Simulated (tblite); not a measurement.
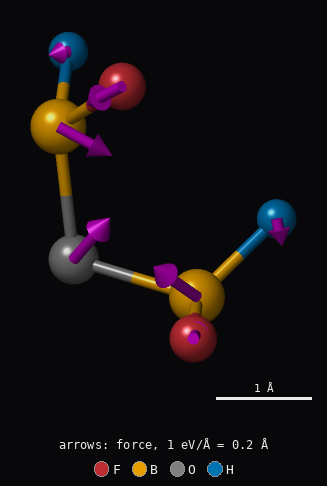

Starting geometry of B₂H₂OF₂ with the computed forces as purple arrows. A ball-and-stick model, seen from a free direction.

Computed with GFN2-xTB geometry optimisation, gas phase (tblite 0.8.0). 

> Is this structure relaxed? If not, where do the atoms go?

It isn't relaxed: the largest force vector, on a B atom, is 4.06 eV/Å. The final displacements follow the starting forces only in part (cosine between the two patterns 0.48). Over 38 geometry steps the energy falls by 266.0 kJ/mol. The largest move after the best rigid fit is that of the O atom, 1.13 Å. Largest moves by element: O 1.13 Å, H 1.01 Å, F 0.95 Å, B 0.31 Å. Among the contacts that change: B–O 1.478 → 1.307 Å, B–F 1.449 → 1.329 Å, B–H 1.197 → 1.173 Å. Among the angles between lasting bonds that change: B–O–B 103.8° → 171.7°, O–B–H 110.6° → 123.8°, O–B–H 114.1° → 123.6°.

Run time: the GFN2-xTB geometry optimisation behind this (7 atoms in its input) needed 0.17 s of wall time on one thread of Arm Neoverse N1, with a peak memory of 0.18 GiB. The host was shared, so the time is rough.
